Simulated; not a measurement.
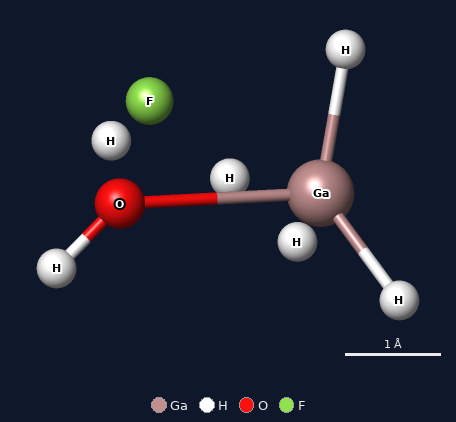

**Figure 1.** The structure as given in the input (ball-and-stick view, seen at an oblique angle). Sticks mark near contacts.

Run report: GaH6OF, geometry relaxation

System: GaH6OF.
Method: UKS PBE-D4/def2-SVP.

The input holds or restrains some coordinates. It belongs to a series of runs on one base structure; here: pulled along the bonds that form and break, towards end B.

**Input file**
```yaml
crystal:
  periodic: [false, false, false]
  atoms:
    - { symbol: Ga, position_ang: [-0.8022, -0.0937, -0.7345] }
    - { symbol: H, position_ang: [0.7057, 1.1915, -1.1221] }
    - { symbol: H, position_ang: [-0.4071, -1.4875, -1.247] }
    - { symbol: H, position_ang: [-2.1139, 0.6706, -1.0244] }
    - { symbol: H, position_ang: [0.7389, -0.4374, 0.9722] }
    - { symbol: O, position_ang: [-0.4429, -0.2993, 1.4196] }
    - { symbol: H, position_ang: [1.1921, 0.5337, -0.5818] }
    - { symbol: F, position_ang: [1.6016, -0.3529, 0.135] }
    - { symbol: H, position_ang: [-0.4722, 0.2751, 2.183] }
magnetization:
  spin_polarized: true
basis:
  gaussian: { orbitals: def2-SVP }
hamiltonian:
  xc: pbe
  dispersion: d4
relax:
  f_tol: 0.15
  max_steps: 25
  restrain:
    - { distance: [0, 5], at: 1.88, k: 30.0 }
    - { distance: [4, 7], at: 0.88, k: 30.0 }
    - { distance: [6, 1], at: 0.62, k: 30.0 }
    - { distance: [0, 1], at: 2.83, k: 30.0 }
    - { distance: [4, 5], at: 2.27, k: 30.0 }
    - { distance: [6, 7], at: 2.18, k: 30.0 }
output:
  orbitals: {}
```

Run on 2 threads of Arm Neoverse V2, 24 GiB of memory available, shared host.

Command:
```bash
dft run input.yaml --threads 2 --pin off --max-ram 3072MiB --backend cpu --events-out ev --progress --plain --runs-dir out
```

**Log**
```
The last accepted step is kept in [file] (removed where the run ends without a failure and the disk answers)
Engine: dft, aarch64-unknown-linux-gnu
Functional definition: PBE
  parameter kappa = 0.804
  parameter beta = 0.06672455060314922
  exchange = pbe_x(kappa = kappa, mu = beta*pi^2/3)
  correlation = pbe_c(beta = beta)
994 factors; their error is unknown
mean field evaluation 1: about -57208.5153 eV, gradient 4.5e1 eV
mean field evaluation 2: about -57149.2556 eV, gradient 1.2e2 eV
mean field evaluation 4: about -57214.5359 eV, gradient 1.3e1 eV
mean field evaluation 8: about -57215.0699 eV, gradient 2.3e-1 eV
mean field evaluation 16: about -57215.0290 eV, gradient 3.8e-5 eV
mean field -57215.02902618 eV, -2102.6135349724 hartree, gradient 3.8e-5 eV, S^2 0.000000; 0 other end points of the search recorded, 0 dependent functions left out
the calculation of the forces begins
reference -57215.02906487 eV, -2102.6135363943 hartree; 27, 27 occupied and 63, 63 virtual orbitals, 994 factors
relax step   1: F+E_penalty+E_count = -57215.16569958 eV  Δ(F+E_penalty+E_count) = +0.000e0 eV  max|allowed force component| = 2.755e0 eV/Å  E_restraint = 43.91467981 eV  max|allowed force component, restraints' pulls added| = 3.333e1 eV/Å  Δτ_max = 0.0000 Å  (28 SCF iters, accepted)
  distance Ga 0 - O 5 = 2.1935 Å
  distance H 4 - F 7 = 1.2051 Å
  distance H 6 - H 1 = 0.9804 Å
  distance Ga 0 - H 1 = 2.0188 Å
  distance H 4 - O 5 = 1.2712 Å
  distance H 6 - F 7 = 1.2114 Å
these checks for a lower state are left out or cut short: starts, cluster_reference, orbital_swaps, neighbouring_geometries, increment
994 factors; their error is unknown
mean field -57215.16778709 eV, -2102.6186343420 hartree, gradient 2.6e-5 eV, S^2 0.000000; 0 other end points of the search recorded, 0 dependent functions left out
[... from here on the field's lines of each further geometry are left out, up to the last ...]
relax step   2: F+E_penalty+E_count = -57215.29282309 eV  Δ(F+E_penalty+E_count) = -1.271e-1 eV  max|allowed force component| = 2.072e0 eV/Å  E_restraint = 18.10037599 eV  max|allowed force component, restraints' pulls added| = 2.333e1 eV/Å  Δτ_max = 0.1949 Å  (34 SCF iters, accepted)
relax step   3: F+E_penalty+E_count = -57214.91185059 eV  Δ(F+E_penalty+E_count) = +3.810e-1 eV  max|allowed force component| = 5.230e0 eV/Å  E_restraint = 3.73048053 eV  max|allowed force component, restraints' pulls added| = 8.890e0 eV/Å  Δτ_max = 0.1947 Å  (33 SCF iters, accepted)
relax step   4: F+E_penalty+E_count = -57215.23721006 eV  Δ(F+E_penalty+E_count) = -3.254e-1 eV  max|allowed force component| = 3.148e0 eV/Å  E_restraint = 0.13224565 eV  max|allowed force component, restraints' pulls added| = 1.929e0 eV/Å  Δτ_max = 0.1934 Å  (30 SCF iters, accepted)
relax step   5: F+E_penalty+E_count = -57215.48783894 eV  Δ(F+E_penalty+E_count) = -2.506e-1 eV  max|allowed force component| = 2.150e0 eV/Å  E_restraint = 0.14519437 eV  max|allowed force component, restraints' pulls added| = 8.904e-1 eV/Å  Δτ_max = 0.2000 Å  (33 SCF iters, accepted)
relax step   6: F+E_penalty+E_count = -57215.62369272 eV  Δ(F+E_penalty+E_count) = -1.359e-1 eV  max|allowed force component| = 1.968e0 eV/Å  E_restraint = 0.24899397 eV  max|allowed force component, restraints' pulls added| = 1.968e0 eV/Å  Δτ_max = 0.1993 Å  (33 SCF iters, accepted)
relax step   7: F+E_penalty+E_count = -57215.73095162 eV  Δ(F+E_penalty+E_count) = -1.073e-1 eV  max|allowed force component| = 1.526e0 eV/Å  E_restraint = 0.17112320 eV  max|allowed force component, restraints' pulls added| = 6.102e-1 eV/Å  Δτ_max = 0.2000 Å  (29 SCF iters, accepted)
relax step   8: F+E_penalty+E_count = -57215.67475596 eV  Δ(F+E_penalty+E_count) = +5.620e-2 eV  max|allowed force component| = 1.598e0 eV/Å  E_restraint = 0.14718027 eV  max|allowed force component, restraints' pulls added| = 6.431e-1 eV/Å  Δτ_max = 0.1998 Å  (33 SCF iters, rejected (line search))
relax step   9: F+E_penalty+E_count = -57215.77143896 eV  Δ(F+E_penalty+E_count) = -4.049e-2 eV  max|allowed force component| = 1.491e0 eV/Å  E_restraint = 0.18725480 eV  max|allowed force component, restraints' pulls added| = 1.129e0 eV/Å  Δτ_max = 0.0975 Å  (29 SCF iters, accepted)
the calculation of the forces begins
reference -57215.63864343 eV, -2102.6359379933 hartree; 27, 27 occupied and 63, 63 virtual orbitals, 994 factors
relax step  10: F+E_penalty+E_count = -57215.75356797 eV  Δ(F+E_penalty+E_count) = +1.787e-2 eV  max|allowed force component| = 1.682e0 eV/Å  E_restraint = 0.15043976 eV  max|allowed force component, restraints' pulls added| = 4.314e-2 eV/Å  Δτ_max = 0.0981 Å  (29 SCF iters, accepted)
  distance Ga 0 - O 5 = 1.8599 Å
  distance H 4 - F 7 = 0.9201 Å
  distance H 6 - H 1 = 0.7085 Å
  distance Ga 0 - H 1 = 2.8289 Å
  distance H 4 - O 5 = 2.2565 Å
  distance H 6 - F 7 = 2.1814 Å
994 factors; their error is unknown
mean field evaluation 96: about -57215.6782 eV, gradient 6.8e-2 eV
```

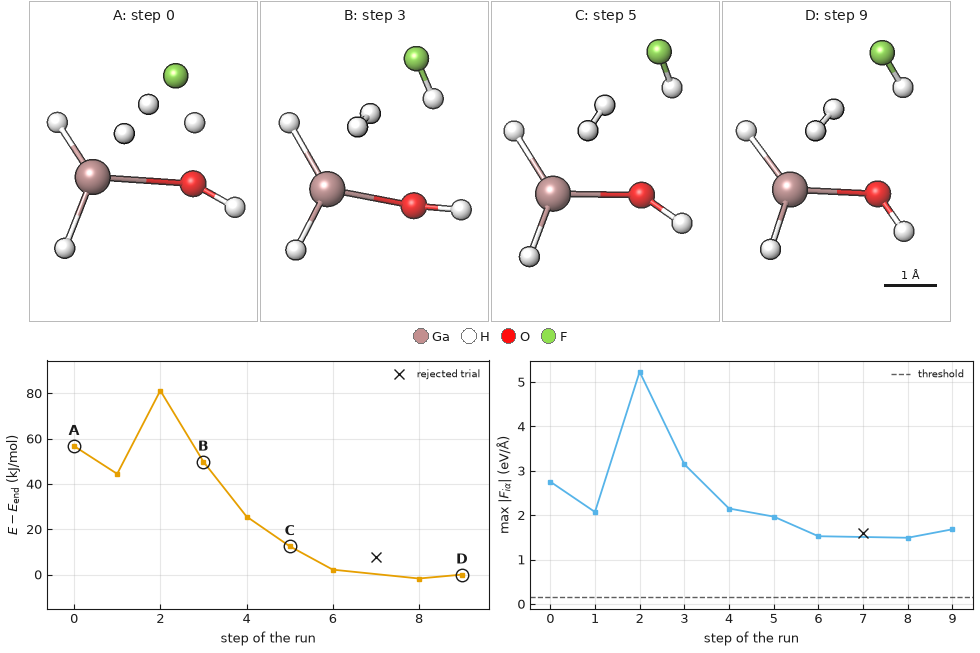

**Figure 2.** Frames of the restrained relaxation (ball-and-stick view, seen at a tilt) above the curves, on which the letters mark them (the first geometry is step 0 here and step 1 in the log).

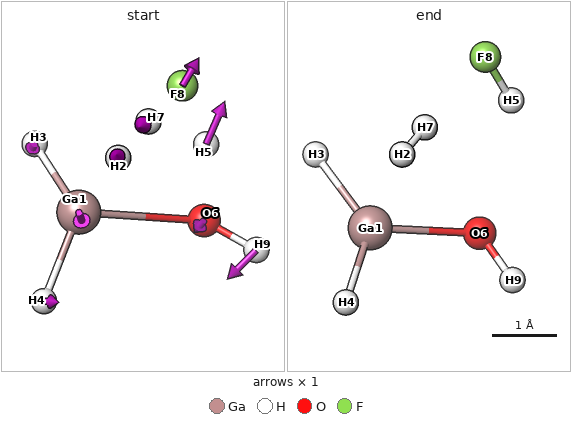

**Figure 3.** Before (left) and after (right) the restrained relaxation, at one scale (ball-and-stick view, seen at a tilt). The pink arrows give the displacements, at true length. The atom that moves furthest after the best rigid fit is H5 (0.75 Å). Largest moves by element: H 0.75 Å, F 0.55 Å, Ga 0.54 Å, O 0.34 Å. Among the contacts that change: Ga1–O6 2.194 → 1.860 Å, H5–F8 1.205 → 0.920 Å, H2–H7 0.980 → 0.708 Å, Ga1–H3 1.537 → 1.567 Å. New bonds form: H2–H7 (0.98 → 0.71 Å), H5–F8 (1.21 → 0.92 Å). Among the angles that change: Ga1–O6–H9 136.3° → 111.8°, H3–Ga1–O6 101.6° → 112.7°, H3–Ga1–H4 127.2° → 131.6°. The energy falls by 56.7 kJ/mol in 9 geometry steps. Largest force component: 2.8 eV/Å at the start, 1.7 eV/Å at the end. The line search rejected the trial step at point 7 (counted from 0) and went back. (Atoms are counted from 1 in the order of the input.)

```
mean field -57215.63860533 eV, -2102.6359365931 hartree, gradient 1.2e-5 eV, S^2 0.000000; 1 other end points of the search recorded, 0 dependent functions left out
the calculation of the forces begins
reference -57215.63864343 eV, -2102.6359379933 hartree; 27, 27 occupied and 63, 63 virtual orbitals, 994 factors
Total energy: -57215.75360607 eV, -2102.6401627924 hartree
Atom 0 at    -1.128581    -0.358217    -0.408351 Å, force     0.152843    -0.030923     0.548379 eV/Å
Atom 1 at     0.858965     1.447379    -1.298352 Å, force    -1.383584     1.681917    -1.416127 eV/Å
Atom 2 at    -0.662875    -1.638336    -1.182337 Å, force    -0.021507     0.038330     0.043139 eV/Å
Atom 3 at    -1.982536     0.885265    -0.862772 Å, force     0.013823     0.003772    -0.005580 eV/Å
Atom 4 at     1.466453    -0.605777     1.040200 Å, force    -1.137857     0.045529     1.002768 eV/Å
Atom 5 at    -0.753398    -0.443740     1.411281 Å, force     0.305742    -0.006243    -0.640002 eV/Å
Atom 6 at     1.226582     0.983669    -0.908776 Å, force     1.339646    -1.670882     1.405631 eV/Å
Atom 7 at     2.044533    -0.618954     0.324457 Å, force     0.738317    -0.042556    -0.906831 eV/Å
Atom 8 at    -1.069142     0.348813     1.884649 Å, force    -0.007421    -0.018944    -0.031376 eV/Å
Dipole moment:    -0.295815     0.273467     0.136874 e Å
```

**Trajectory as extended XYZ (Å, eV, eV/Å), 10 frames, from step=1 to step=10**
```
9
Properties=species:S:1:pos:R:3:forces:R:3 step=1 energy=-57215.16570
Ga   -0.8022   -0.0937   -0.7345    0.1738   0.3890   1.0338
H     0.7057    1.1915   -1.1221   -0.5833  -0.4976   0.1529
H    -0.4071   -1.4875   -1.2470    0.1227  -0.3584  -0.1412
H    -2.1139    0.6706   -1.0244   -0.2042   0.4618   0.0722
H     0.7389   -0.4374    0.9722   -1.5063   0.5349   0.7119
O    -0.4429   -0.2993    1.4196    1.6564  -1.2330  -2.7549
H     1.1921    0.5337   -0.5818   -0.4938   0.5826  -0.3427
F     1.6016   -0.3529    0.1350    0.9368  -0.7595   0.8385
H    -0.4722    0.2751    2.1830   -0.1020   0.8802   0.4295
9
Properties=species:S:1:pos:R:3:forces:R:3 step=2 energy=-57215.29282
Ga   -0.9211   -0.2043   -0.6268    0.1188   0.2514   2.0720
H     0.8592    1.2737   -1.1309   -0.6083   0.3407  -0.4010
H    -0.4062   -1.4997   -1.2491    0.1947  -0.4480  -0.1527
H    -2.1222    0.6769   -1.0229   -0.1652   0.5098  -0.0437
H     0.8878   -0.4593    0.9154   -0.0714   0.0518  -0.3235
O    -0.5925   -0.2846    1.4035    1.0454  -0.7412  -2.0279
H     1.1230    0.6672   -0.6892    0.0006   0.2990  -0.1062
F     1.6569   -0.4543    0.2165   -0.1381  -0.7571   1.3396
H    -0.4849    0.2846    2.1836   -0.3764   0.4936  -0.3565
9
Properties=species:S:1:pos:R:3:forces:R:3 step=3 energy=-57214.91185
Ga   -1.0150   -0.2762   -0.5235   -0.0116   0.1879   1.7538
H     0.9265    1.3427   -1.1724   -1.3472   3.7617  -2.7389
H    -0.4039   -1.5020   -1.2488    0.0697  -0.2269   0.0435
H    -2.1225    0.6874   -1.0253   -0.1257   0.3548  -0.0615
H     1.0753   -0.4952    0.8773   -5.2301   0.4967   4.3996
O    -0.7764   -0.2763    1.3962    0.9147  -0.0069  -0.6368
H     1.0859    0.8113   -0.7928    1.2007  -3.4243   2.5020
F     1.7233   -0.5809    0.3211    5.1778  -0.8564  -3.9302
H    -0.4932    0.2892    2.1681   -0.6482  -0.2865  -1.3315
9
Properties=species:S:1:pos:R:3:forces:R:3 step=4 energy=-57215.23721
Ga   -1.1054   -0.3160   -0.4455    0.1264   0.1757   0.6644
H     0.9408    1.4429   -1.2577   -1.0499   3.1480  -2.3163
H    -0.4146   -1.5015   -1.2206   -0.1172  -0.0254   0.2217
H    -2.1337    0.7151   -1.0256   -0.0601   0.1446   0.0051
H     1.2225   -0.5539    0.9618   -1.4590   0.1153   1.1646
O    -0.9347   -0.2851    1.4068    0.8816  -0.2078  -0.2870
H     1.0910    0.9080   -0.8632    1.0259  -3.0765   2.2871
F     1.8774   -0.6963    0.3390    1.1733  -0.2055  -0.9893
H    -0.5432    0.2870    2.1049   -0.5212  -0.0685  -0.7504
9
Properties=species:S:1:pos:R:3:forces:R:3 step=5 energy=-57215.48784
Ga   -1.1961   -0.3146   -0.4988    0.1866   0.1185   0.8929
H     0.9007    1.4328   -1.2298   -1.3386   2.1503  -1.5324
H    -0.5928   -1.5633   -1.2402   -0.0785   0.0502   0.1070
H    -2.2188    0.7758   -0.9828    0.0497   0.0986  -0.0400
H     1.3588   -0.5931    1.0560   -1.2538  -0.0409   0.7385
O    -0.8544   -0.3622    1.3303    0.9185   0.0264  -0.0714
H     1.2023    0.9112   -0.8697    1.2650  -2.1231   1.5218
F     2.0351   -0.6138    0.4304    0.8538  -0.0250  -0.7260
H    -0.6347    0.3273    2.0045   -0.6026  -0.2550  -0.8904
9
Properties=species:S:1:pos:R:3:forces:R:3 step=6 energy=-57215.62369
Ga   -1.2357   -0.3290   -0.4950    0.1983   0.2103   0.9011
H     0.8533    1.4255   -1.2295   -0.8896   0.9713  -0.7360
H    -0.6601   -1.5881   -1.2243   -0.0571  -0.0010   0.0061
H    -2.2191    0.8196   -0.9501    0.1022  -0.0187  -0.0012
H     1.4464   -0.6759    1.0673   -0.6634   0.0364   0.1685
O    -0.7785   -0.4059    1.3095    0.4728   1.5766   1.0652
H     1.2878    0.9403   -0.8918    0.7967  -0.9583   0.7308
F     2.1289   -0.5733    0.4351    0.2396  -0.0222  -0.1664
H    -0.8231    0.3870    1.9789   -0.1996  -1.7944  -1.9681
9
Properties=species:S:1:pos:R:3:forces:R:3 step=7 energy=-57215.73095
Ga   -1.2097   -0.3010   -0.4194    0.2047  -0.3613   0.3727
H     0.8739    1.4070   -1.2829   -1.3767   1.5258  -1.2256
H    -0.7368   -1.6029   -1.1443   -0.0014  -0.0079  -0.1267
H    -2.0870    0.8973   -0.9331    0.0560   0.0923   0.1308
H     1.4597   -0.6178    1.0149   -1.1526  -0.0969   0.7319
O    -0.7661   -0.5093    1.3687    0.1803   0.6778  -0.3360
H     1.2760    0.9418   -0.9211    1.2941  -1.5189   1.2285
F     2.1680   -0.5174    0.4322    0.7441   0.0745  -0.6412
H    -0.9781    0.3023    1.8850    0.0514  -0.3855  -0.1345
9
Properties=species:S:1:pos:R:3:forces:R:3 step=8 energy=-57215.67476 accepted=F
Ga   -1.1515   -0.4050   -0.3983    0.1378   0.7151   0.7036
H     0.8325    1.3966   -1.2982   -1.4582   1.5977  -1.4704
H    -0.6790   -1.5962   -1.2782    0.0709  -0.1947   0.1216
H    -1.9917    0.8724   -0.8104   -0.0717  -0.1283  -0.0478
H     1.4893   -0.7229    1.0068   -1.0678  -0.0031   0.8771
O    -0.7039   -0.3479    1.4109   -0.0116  -0.1645  -0.5537
H     1.2187    0.9557   -0.9007    1.4080  -1.5857   1.4493
F     2.1444   -0.5401    0.3853    0.6986   0.0737  -0.7335
H    -1.1588    0.3875    1.8828    0.2941  -0.3102  -0.3460
9
Properties=species:S:1:pos:R:3:forces:R:3 step=9 energy=-57215.77144
Ga   -1.1783   -0.3434   -0.4221    0.1999  -0.0173   0.4786
H     0.8637    1.4013   -1.3128   -1.3404   1.4913  -1.4142
H    -0.7280   -1.6173   -1.2037    0.0077  -0.0311  -0.0299
H    -2.0363    0.9030   -0.8679    0.0317  -0.0170   0.0491
H     1.4994   -0.5827    1.0810   -0.5734   0.0146   0.2075
O    -0.7323   -0.4635    1.3752    0.2031   0.1592  -0.5110
H     1.2431    0.9651   -0.8976    1.2819  -1.4912   1.4072
F     2.1174   -0.5801    0.3773    0.1523  -0.0193  -0.1557
H    -1.0487    0.3177    1.8705    0.0371  -0.0892  -0.0317
9
Properties=species:S:1:pos:R:3:forces:R:3 step=10 energy=-57215.75357
Ga   -1.1286   -0.3582   -0.4084    0.1528  -0.0309   0.5484
H     0.8590    1.4474   -1.2984   -1.3836   1.6819  -1.4161
H    -0.6629   -1.6383   -1.1823   -0.0215   0.0383   0.0431
H    -1.9825    0.8853   -0.8628    0.0138   0.0038  -0.0056
H     1.4665   -0.6058    1.0402   -1.1379   0.0455   1.0028
O    -0.7534   -0.4437    1.4113    0.3057  -0.0062  -0.6400
H     1.2266    0.9837   -0.9088    1.3396  -1.6709   1.4056
F     2.0445   -0.6190    0.3245    0.7383  -0.0426  -0.9068
H    -1.0691    0.3488    1.8846   -0.0074  -0.0189  -0.0314
```

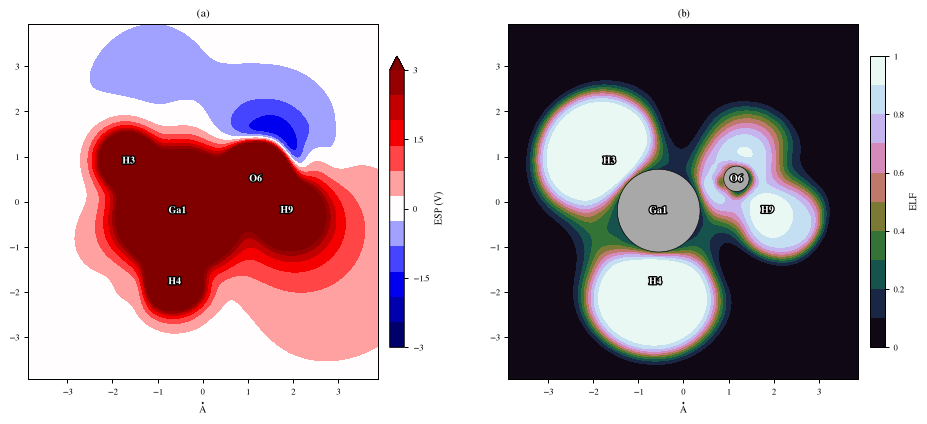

**Figure 4.** (a) electrostatic potential; (b) electron localisation function on the plane of atoms H4, Ga1 and O6. Grey discs, where drawn, cover atomic cores. Atoms in the plane: Ga, H and O. Ga–O (1.86 Å): the ELF peaks at about 0.85 in the valence shell of O, 0.6 Å from its nucleus, and is about 0.25 at the midpoint. Ga–H (1.57 Å): the ELF climbs to about 1 towards the hydrogen.

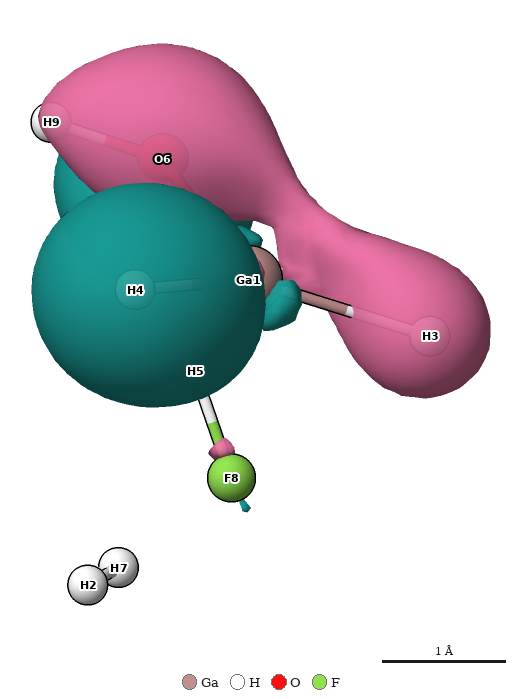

**Figure 5.** The HOMO−1 (β) at ±0.15 Å⁻³ᐟ² (teal and pink are the two phases), seen at an oblique angle. By Hirshfeld shares it lies mainly on O6 (50 %), H4 (20 %) and Ga1 (20 %). Its energy is −7.25 eV.

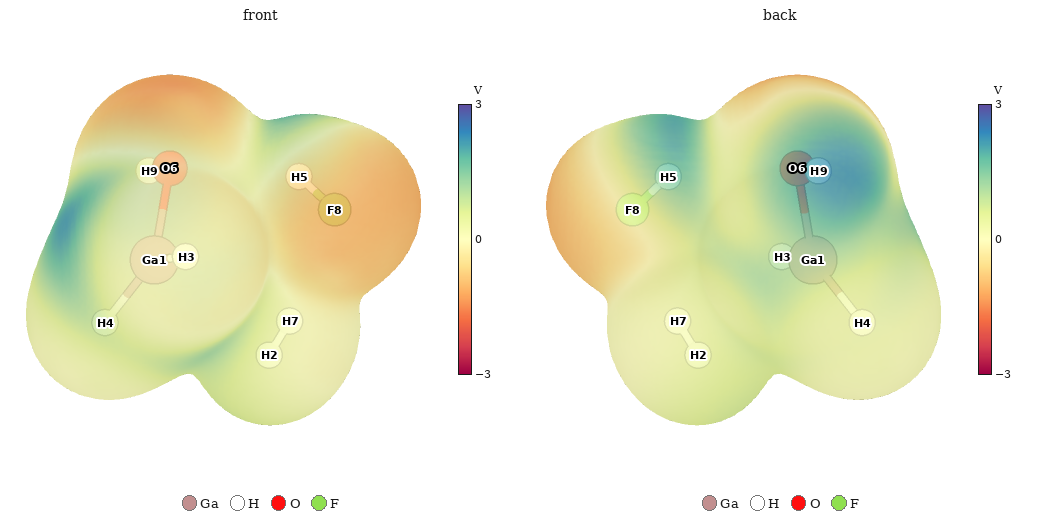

**Figure 6.** The electrostatic potential painted on the density surface at 0.002 e/bohr³, seen face on and from behind; the colour scale runs from red (negative) to blue (positive). A positive charge is drawn to the negative regions and a negative charge to the positive ones.

**Results in brief**

```tsv
quantity	value
outcome	converged under the restraints of the input
total energy	−57215.7536 eV
mean-field energy	−57215.6386 eV
largest force (length of the vector) at the end, held atoms and coordinates included	2.598 eV/Å
wall time	24 s (CPU time 47 s)
peak memory	0.15 GiB
```
